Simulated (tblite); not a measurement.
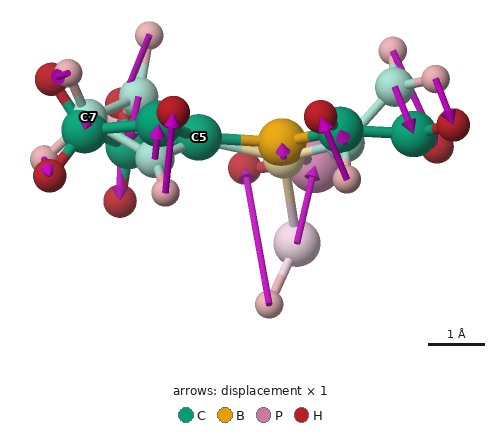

A relaxation of C6H9BP (multiplicity 2). The starting structure is drawn faded, the final one solid; purple arrows show the displacements, at their true length. The two geometries are superimposed by the best rigid fit.

Style: ball-and-stick. Shown from a free direction.

The calculation used tblite, GFN2-xTB geometry optimisation, gas phase. 

Atoms of which element are displaced furthest, and by how much?

Hydrogen: up to 3.08 Å, against 1.51 Å for phosphorus.

What did the optimiser do to the structure, and how much energy did it gain?

The largest move after the best rigid fit is that of an H atom, 3.08 Å. Largest moves by element: H 3.08 Å, P 1.51 Å, C 0.94 Å, B 0.34 Å. Some distances before and after: C–C 1.476 → 1.522 Å, B–C 1.577 → 1.534 Å, C–C 1.507 → 1.547 Å, H–P 1.434 → 1.396 Å. Bond angles that change, for instance: B–P–H 105.3° → 96.4°, P–B–C 114.4° → 120.8°, H–C–H 114.7° → 108.7°. Over 160 geometry steps the energy falls by 106.4 kJ/mol. The run took 1.3 s on 1 thread of Arm Neoverse V1, with other jobs on the host.
